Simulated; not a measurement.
## Geometry relaxation, with input and output: YbS (part 1 of 2)

YbS (P-6m2, 2 atoms in the cell), computed with DFT PBEsol, scalar-relativistic, plane waves, PAW, no spin polarisation.

The structure was built on a prototype by a generator; it need not be a known phase. Figures and captions count atoms from 1; the log counts them from 0 in places.

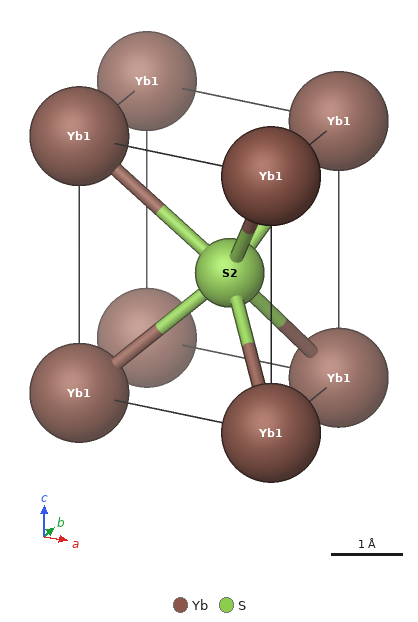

Figure 1. The starting structure (ball-and-stick view of the cell of the calculation, seen slightly off an axis; atoms are numbered from 1 in the order of the input). An atom can appear more than once, as a periodic image. Near neighbours in the periodic cell (some may lie outside the picture): Yb has 6 S at 2.87 Å; S has 6 Yb at 2.87 Å.

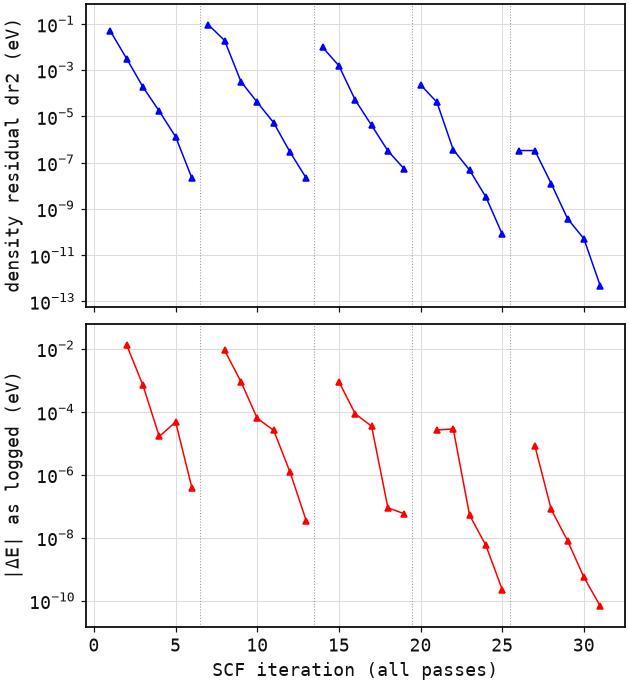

Figure 2. Convergence of the self-consistent field: density residual dr2 and size of the energy change against the SCF iteration. The dotted lines part the SCF passes of the relaxation: geometry steps, rejected trials and re-solves on a re-selected basis. The 5 passes take 6 to 7 iterations each, 31 in all.

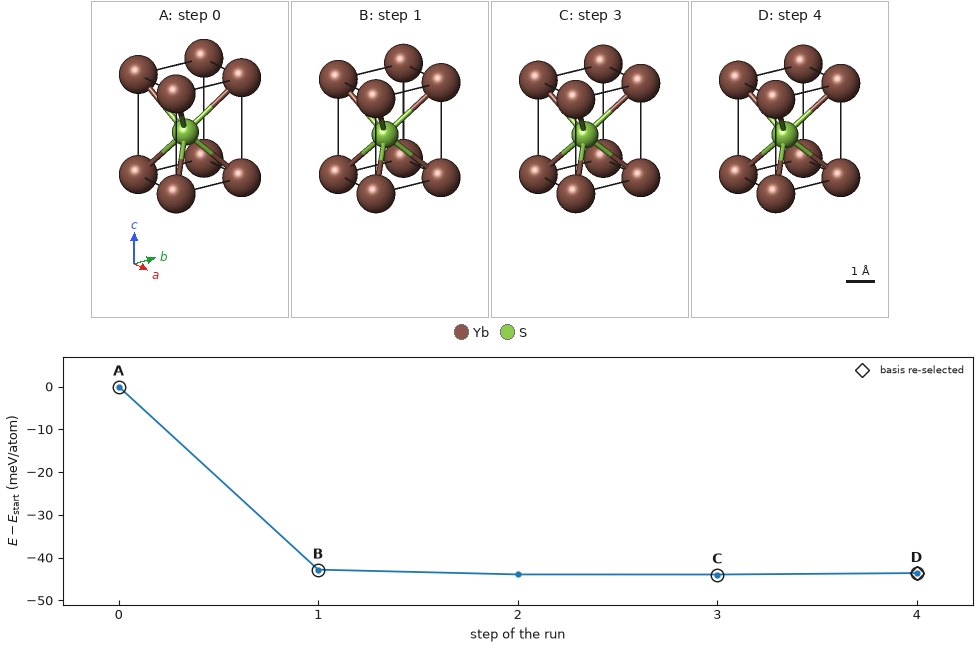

Figure 3. Frames of the relaxation (ball-and-stick view of the cell of the calculation, seen slightly off an axis) above the curves, on which the letters mark them (the first geometry is step 0 here and step 1 in the log).

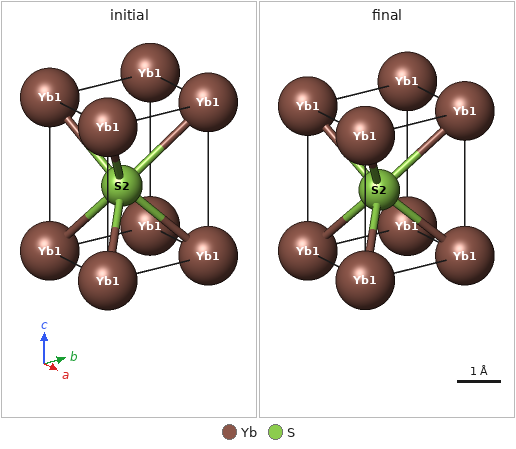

Figure 4. Before (left) and after (right) the relaxation, at one scale (ball-and-stick view of the cell of the calculation, seen slightly off an axis). The energy falls by 43.9 meV per atom in 3 geometry steps. All forces vanish by symmetry, so only the cell relaxes. The pressure goes from −4.63 to −0.02 GPa. No atom moves by more than 0.005 Å relative to the cell. The volume changes by −7.2 %, with a = b 3.797 → 3.764 Å (−0.9 %), c 3.705 → 3.497 Å (−5.6 %). Among the contacts that change: Yb1–S2 2.870 → 2.789 Å. Among the angles that change: S2–Yb1–S2 80.4° → 77.6°, Yb1–S2–Yb1 80.4° → 77.6°, Yb1–S2–Yb1 82.8° → 84.9°. The space group stays P-6m2 (No. 187). A last SCF at the same geometry on a re-selected plane-wave basis shifts the energy by +0.3 meV per atom. (Atoms are counted from 1 in the order of the input.)

The input that produced these results follows, with the program's output.

### The input
```yaml
crystal:
  lattice:
    - [3.7965714609, 0.0, 0.0]
    - [-1.8982857305, 3.2879273325, 0.0]
    - [0.0, 0.0, 3.7052656481]
  atoms:
    - { symbol: Yb, position: [0.0, 0.0, 0.0] }
    - { symbol: S, position: [0.6666666667, 0.3333333333, 0.5] }
basis:
  ecutwfc: 420
  ecutrho_ratio: 4
kpoints:
  mp_grid: { grid: [10, 10, 10] }
hamiltonian:
  xc: pbesol
scf:
  occupations: { method: gaussian, width: 0.05 }
output:
  forces: true
  stress: true
  eigenvalues: true
relax:
  f_tol: 0.01
  max_steps: 60
  cell: { stress_tol: 0.04 }
```

Command:
```bash
dft run input.yaml --threads 4 --pin off --max-ram 9216MiB --backend cpu --events-out ev --progress --plain --runs-dir out
```

### The program's output
```
Engine: dft, x86_64-unknown-linux-gnu
Pseudopotentials: kind: paw
Pseudopotential: Yb, paw, valence charge 24, recommended cutoff 420 eV (normal), Yb.paw
Pseudopotential: S, paw, valence charge 6, recommended cutoff 420 eV (normal), S.paw
Functional definition: PBEsol
  exchange = pbesol_x
  correlation = pbesol_c
Crystal: 2 atoms, lattice volume = 46.252 Å³
Basis set: ecut = 420 eV, 901 PW (Γ), exchange–correlation on 54×54×50 points (8 copies of the dense FFT grid, shifted against one another)
Bands: 19, of which v1, the nominal top of the filled ones, is band 15 counted from 1 (14 counted from 0)
Symmetry: 12 space group operations
Space group: P-6m2 (ITA 187), of the structure as read, at distance tolerance 3.6e-5 Å
k-points: 84 of 1000 (time reversal used)
Non-local potential: Yb, projectors of the file, l = 0: 3, l = 1: 2, l = 2: 2, l = 3: 3
Non-local potential: S, projectors of the file, l = 0: 2, l = 1: 2, l = 2: 2
PAW form: soft (Blöchl's): semilocal exchange-correlation on the pseudo side does not see the compensation charge
PAW frozen core: Yb, regenerated for the run's functional, and the local potential with it (the file was generated under x = pbe(κ = 0.804, μ = 0.2195149727645171), c = pbe(β = 0.06672455060314922))
PAW frozen core: S, regenerated for the run's functional, and the local potential with it (the file was generated under x = pbe(κ = 0.804, μ = 0.2195149727645171), c = pbe(β = 0.06672455060314922))
PAW one-centre angular grid: Yb, 590 points (default); XC on 64 Gauss nodes
PAW one-centre angular grid: S, 110 points (default); XC on 64 Gauss nodes
Initial density: superposition of atomic densities (neutral atoms: chi_scale 0, normalization atom), corrected by the library's trained network
Initial wavefunctions: pseudopotential atomic-orbital guess
Functional: x = pbesol(κ = 0.804, μ = 0.12345679012345678), c = pbesol(β = 0.046)
SCF iter   1: F=—  HF=-14565.234491 eV  |F-HF|=—  |Δ(HF+E_count)|=         —  Δρ=9.10e-3  dr2=4.92e-2  ethr=1.77e-3  ⟨swp⟩=5.4  Hψ=8168  notcnv=0
preconditioner: auto → none  [insulator: Δε(μ)=0.115 eV  Ē_g=10.269 eV  σ=0.050 eV  W_gap=0.71  n_scr=8 (ndim 8)  ℏωp=28.9 eV  f_vac=0.000  D(μ)=0.82/eV (n_scr^D=2)  ε∞_Penn≈8.9]
SCF iter   2: F=—  HF=-14565.221080 eV  |F-HF|=—  |Δ(HF+E_count)|=   1.34e-2  Δρ=2.70e-3  dr2=3.17e-3  ethr=1.64e-4  ⟨swp⟩=2.6  Hψ=3776  notcnv=0
SCF iter   3: F=—  HF=-14565.220377 eV  |F-HF|=—  |Δ(HF+E_count)|=   7.03e-4  Δρ=8.59e-4  dr2=1.87e-4  ethr=1.06e-5  ⟨swp⟩=2.8  Hψ=2820  notcnv=0
SCF iter   4: F=—  HF=-14565.220360 eV  |F-HF|=—  |Δ(HF+E_count)|=   1.66e-5  Δρ=2.11e-4  dr2=1.69e-5  ethr=6.22e-7  ⟨swp⟩=2.0  Hψ=2661  notcnv=0
SCF iter   5: F=—  HF=-14565.220312 eV  |F-HF|=—  |Δ(HF+E_count)|=   4.81e-5  Δρ=6.84e-5  dr2=1.32e-6  ethr=5.62e-8  ⟨swp⟩=2.8  Hψ=2828  notcnv=0
SCF iter   6: F=-14565.220312 eV  HF=-14565.220312 eV  |F-HF|=2.68e-8  |Δ(HF+E_count)|=   3.85e-7  Δρ=8.38e-6  dr2=2.14e-8  ethr=3.33e-10  ⟨swp⟩=6.4  Hψ=10562  notcnv=0
SCF 1 converged in 6 iterations: F = -14565.220312 eV  dr2 = 2.14e-8
  greatest PAW one-centre occupation: 0.996 electrons in one spin orbital (limit 2), on the Yb atom at site 0 (counted from 0), in its partial waves of l = 0
relax step   1: F+E_penalty+E_count = -14565.22031239 eV  Δ(F+E_penalty+E_count) = +0.000e0 eV  max|allowed force component| = 1.388e-17 eV/Å  Δτ_max = 0.0000 Å  P = -4.633 GPa  Ω = 46.252 Å³  (6 SCF iters, dr2 threshold 1.00e-7 eV, accepted)
Crystal: 2 atoms, lattice volume = 43.486 Å³
Basis set: ecut = 420 eV, 863 PW (Γ), exchange–correlation on 54×54×50 points (8 copies of the dense FFT grid, shifted against one another)
Initial density: handed on by an earlier stage of this run
Initial wavefunctions: those handed on with the density
iter 1 solved again at ethr=3.13e-4 eV; its pass at ethr=3.10e-3 eV (dr2=9.40e-2 eV) is discarded
SCF iter   1: F=—  HF=-14565.315892 eV  |F-HF|=—  |Δ(HF+E_count)|=         —  Δρ=1.72e-2  dr2=9.32e-2  ethr=3.13e-4  ⟨swp⟩=2.0  Hψ=14152  notcnv=0
preconditioner: auto → none  [metal: Δε(μ)=0.017 eV  Ē_g=10.321 eV  σ=0.050 eV  W_gap=0.19  n_scr=8 (ndim 8)  ℏωp=29.8 eV  f_vac=0.000  D(μ)=2.25/eV (n_scr^D=20)]
SCF iter   2: F=—  HF=-14565.306924 eV  |F-HF|=—  |Δ(HF+E_count)|=   8.97e-3  Δρ=7.33e-3  dr2=1.91e-2  ethr=3.11e-4  ⟨swp⟩=3.0  Hψ=2067  notcnv=0
SCF iter   3: F=—  HF=-14565.306005 eV  |F-HF|=—  |Δ(HF+E_count)|=   9.19e-4  Δρ=7.50e-4  dr2=3.22e-4  ethr=6.37e-5  ⟨swp⟩=2.5  Hψ=2859  notcnv=0
SCF iter   4: F=—  HF=-14565.305943 eV  |F-HF|=—  |Δ(HF+E_count)|=   6.25e-5  Δρ=3.48e-4  dr2=4.08e-5  ethr=1.07e-6  ⟨swp⟩=2.1  Hψ=2864  notcnv=0
SCF iter   5: F=—  HF=-14565.305916 eV  |F-HF|=—  |Δ(HF+E_count)|=   2.63e-5  Δρ=1.47e-4  dr2=5.39e-6  ethr=1.36e-7  ⟨swp⟩=2.7  Hψ=3135  notcnv=0
SCF iter   6: F=—  HF=-14565.305915 eV  |F-HF|=—  |Δ(HF+E_count)|=   1.26e-6  Δρ=3.23e-5  dr2=2.93e-7  ethr=1.80e-8  ⟨swp⟩=2.0  Hψ=2769  notcnv=0
SCF iter   7: F=-14565.305915 eV  HF=-14565.305915 eV  |F-HF|=5.65e-8  |Δ(HF+E_count)|=   3.49e-8  Δρ=8.51e-6  dr2=2.14e-8  ethr=6.67e-10  ⟨swp⟩=9.2  Hψ=10484  notcnv=0
SCF 2 converged in 7 iterations: F = -14565.305915 eV  dr2 = 2.14e-8
relax step   2: F+E_penalty+E_count = -14565.30591497 eV  Δ(F+E_penalty+E_count) = -8.560e-2 eV  max|allowed force component| = 1.156e-17 eV/Å  Δτ_max = 0.0000 Å  P = -0.914 GPa  Ω = 43.486 Å³  energy of the carried Pulay correction = +7.002e-4 eV  (7 SCF iters, dr2 threshold 2.00e-7 eV, accepted)
Crystal: 2 atoms, lattice volume = 42.793 Å³
Basis set: ecut = 420 eV, 851 PW (Γ), exchange–correlation on 54×54×50 points (8 copies of the dense FFT grid, shifted against one another)
iter 1 solved again at ethr=3.75e-5 eV; its pass at ethr=3.10e-3 eV (dr2=1.13e-2 eV) is discarded
SCF iter   1: F=—  HF=-14565.309181 eV  |F-HF|=—  |Δ(HF+E_count)|=         —  Δρ=5.55e-3  dr2=9.80e-3  ethr=3.75e-5  ⟨swp⟩=2.1  Hψ=12313  notcnv=0
preconditioner: auto → none  [metal: Δε(μ)=0.019 eV  Ē_g=10.415 eV  σ=0.050 eV  W_gap=0.21  n_scr=8 (ndim 8)  ℏωp=30.0 eV  f_vac=0.000  D(μ)=1.51/eV (n_scr^D=8)]
SCF iter   2: F=—  HF=-14565.308269 eV  |F-HF|=—  |Δ(HF+E_count)|=   9.12e-4  Δρ=2.05e-3  dr2=1.55e-3  ethr=3.27e-5  ⟨swp⟩=2.1  Hψ=2223  notcnv=0
SCF iter   3: F=—  HF=-14565.308182 eV  |F-HF|=—  |Δ(HF+E_count)|=   8.72e-5  Δρ=3.43e-4  dr2=5.10e-5  ethr=5.17e-6  ⟨swp⟩=2.0  Hψ=2763  notcnv=0
SCF iter   4: F=—  HF=-14565.308147 eV  |F-HF|=—  |Δ(HF+E_count)|=   3.52e-5  Δρ=1.08e-4  dr2=4.13e-6  ethr=1.70e-7  ⟨swp⟩=2.5  Hψ=2506  notcnv=0
SCF iter   5: F=—  HF=-14565.308147 eV  |F-HF|=—  |Δ(HF+E_count)|=   9.05e-8  Δρ=3.30e-5  dr2=3.25e-7  ethr=1.38e-8  ⟨swp⟩=2.8  Hψ=3125  notcnv=0
SCF iter   6: F=-14565.308146 eV  HF=-14565.308147 eV  |F-HF|=1.39e-7  |Δ(HF+E_count)|=   5.87e-8  Δρ=1.30e-5  dr2=5.36e-8  ethr=6.67e-10  ⟨swp⟩=8.9  Hψ=10250  notcnv=0
SCF 3 converged in 6 iterations: F = -14565.308146 eV  dr2 = 5.36e-8
```

The PBEsol cell relaxation behind this (2 atoms in its input) took 13 s (wall time) on 4 threads of Intel Xeon Platinum 8259CL (Skylake/Cascade Lake), with a peak memory of 0.5 GiB. The host was shared, so the time is rough. The program was a development build.
